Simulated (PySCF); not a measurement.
## Run report: C5H8FO, EPR calculation

System: C5H8FO, multiplicity 2.
Method: UKS B3LYP, pcH-1 on C F H O, non-relativistic, mean-field spin-orbit, GIAO (PySCF 2.14.0).

It belongs to a series of runs on one base structure; here: H removed from O.

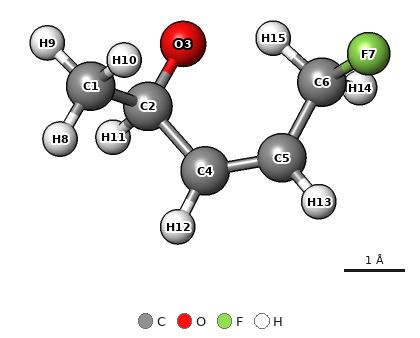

The structure (ball-and-stick view, seen at a tilt; atoms are numbered from 1 in the order of the input).

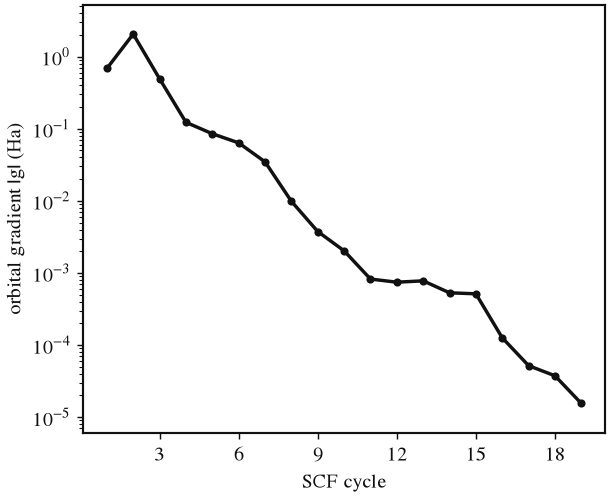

Convergence of the self-consistent field: orbital gradient |g| against the SCF cycle. All cycles printed in the log are drawn one after another.

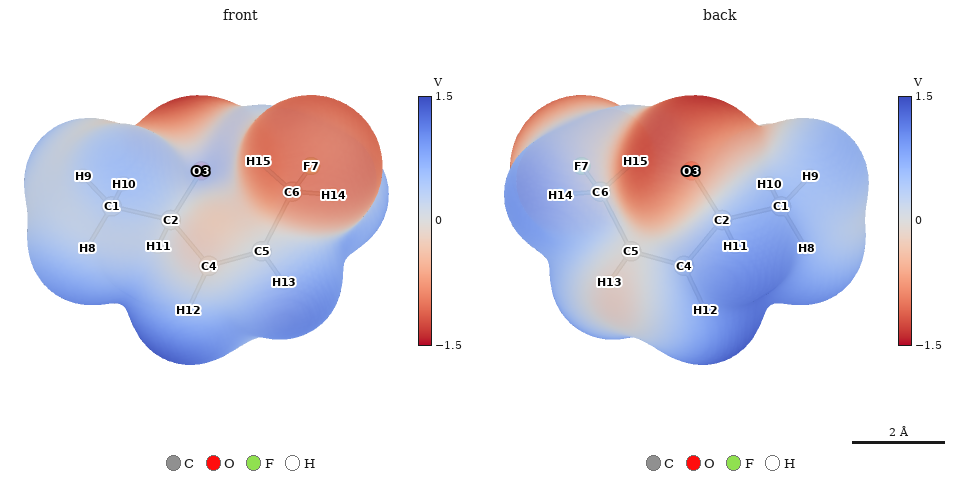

The molecular electrostatic potential painted on the density surface at 0.002 e/bohr³, seen at a tilt and from behind; the colour scale runs from red (negative) to blue (positive).

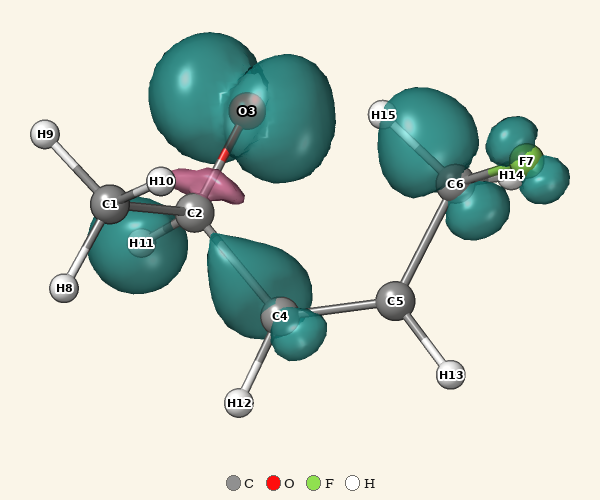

Isosurfaces of the spin density (α minus β) at +0.03 (teal) and −0.03 e/Å³ (pink), seen face on. The unpaired spin (1 electron) lies mostly on O3 (about 0.6) and C6 (about 0.1), in electrons by Hirshfeld's partition.

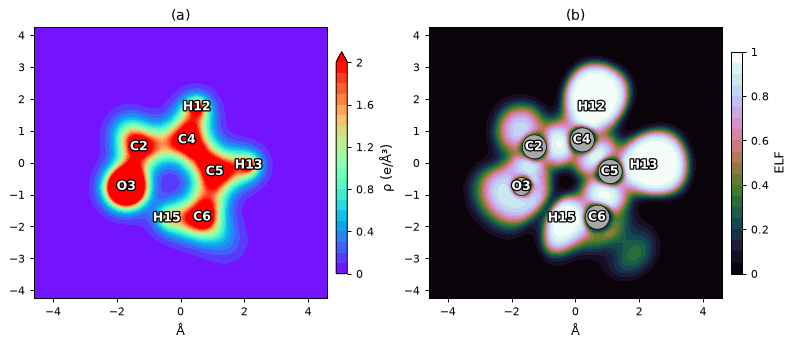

(a) total electron density; (b) electron localisation function on the plane of atoms C4, C5 and C6. Grey discs, where drawn, cover atomic cores. Atoms in the plane: C, O and H. C–C (1.32 Å): ρ is about 2.3 e/Å³ halfway; the ELF peaks at about 0.95 between the atoms; a double or triple bond. C–C (1.48 Å): ρ at the midpoint is about 1.8 e/Å³; the ELF peaks at about 0.95 between the atoms, which marks a covalent bond.

These pictures come from the run below.

**Input file**
```
{"job": {"kind": "epr", "basis": "pcH-1"}, "charge": 0, "multiplicity": 2}
C     -1.908832     0.678143    -0.309925
C     -0.854789    -0.419452    -0.564771
O     -0.044458    -0.186960    -1.591804
C     -0.137382    -0.706744     0.752633
C      1.131885    -0.391821     0.962992
C      2.025644     0.127174    -0.100848
F      2.726359     1.229346     0.308627
H     -2.591586     0.386534     0.483338
H     -2.470352     0.853218    -1.223563
H     -1.408057     1.602337    -0.031813
H     -1.394569    -1.374992    -0.773079
H     -0.761546    -1.109870     1.534591
H      1.562074    -0.459039     1.954961
H      2.757208    -0.612292    -0.447014
H      1.363987     0.392406    -0.976236
```

The first line tells a small driver script what to run in PySCF; the rest is the geometry in Å.

Launched with:
```bash
OMP_NUM_THREADS=1 python <driver script> task.json out
```

**What the program printed**
```
UKS, coarse grid
  cycle   1  E = -370.12366020  |g| = 6.86e-01
  cycle   2  E = -367.41701417  |g| = 2.06e+00
  cycle   3  E = -370.18876305  |g| = 4.94e-01
  cycle   4  E = -370.32419755  |g| = 1.23e-01
  cycle   5  E = -370.32954394  |g| = 8.54e-02
  cycle   6  E = -370.33165358  |g| = 6.38e-02
  cycle   7  E = -370.33308437  |g| = 3.48e-02
  cycle   8  E = -370.33368818  |g| = 9.87e-03
  cycle   9  E = -370.33373347  |g| = 3.76e-03
  cycle  10  E = -370.33374322  |g| = 2.03e-03
  cycle  11  E = -370.33374789  |g| = 8.24e-04
UKS, final grid
  cycle   1  E = -370.33386312  |g| = 7.45e-04
  cycle   2  E = -370.33386580  |g| = 7.78e-04
  cycle   3  E = -370.33386687  |g| = 5.31e-04
  cycle   4  E = -370.33387061  |g| = 5.14e-04
  cycle   5  E = -370.33387280  |g| = 1.26e-04
  cycle   6  E = -370.33387286  |g| = 5.18e-05
  cycle   7  E = -370.33387286  |g| = 3.75e-05
  cycle   8  E = -370.33387286  |g| = 1.55e-05
E = -370.33387286 Eh   <S^2> = 0.7547 (exact 0.7500)
g shifts (ppm)      1          2          3
  rmc          -288       -288       -288
  gc            -10         70         61
  oz_so         395       4892      26032
  total          97       4675      25806
hyperfine (MHz)  atom isotope    a_iso     a_fc   dipolar eigenvalues
    0   13C      -4.02      -4.02     -1.01     -0.51      1.52
    1   13C     -36.06     -36.06     -6.07      2.08      3.99
    2   17O     -49.27     -49.27   -226.91    113.06    113.85
    3   13C      45.66      45.66     -9.96     -9.30     19.26
    4   13C      -2.45      -2.45     -2.88     -1.13      4.01
    5   13C      35.62      35.62    -14.17    -13.06     27.23
    6   19F      20.60      20.60    -57.28    -50.74    108.02
    7    1H      -0.23      -0.23     -1.95     -1.79      3.74
    8    1H      -1.34      -1.34     -3.20     -2.69      5.89
    9    1H       2.49       2.49     -2.80     -2.45      5.26
   10    1H     229.25     229.25     -7.29     -3.15     10.44
   11    1H       5.66       5.66     -5.44     -1.69      7.14
   12    1H      35.93      35.93     -2.30     -1.42      3.72
   13    1H      17.19      17.19     -5.99     -1.22      7.21
   14    1H      34.23      34.23    -28.25    -19.16     47.41
```

**Results in brief**

| quantity | value |
| --- | --- |
| outcome | converged |
| total energy | −370.333873 hartree |
| ⟨S²⟩ | 0.755 |
| isotropic g | 2.0125 |
| hardware | 1 CPU thread, shared host |
| wall time | 51 s |
| peak memory | 1 GiB |

Hardware: one thread of Arm Neoverse V2. The machine was shared with other jobs.
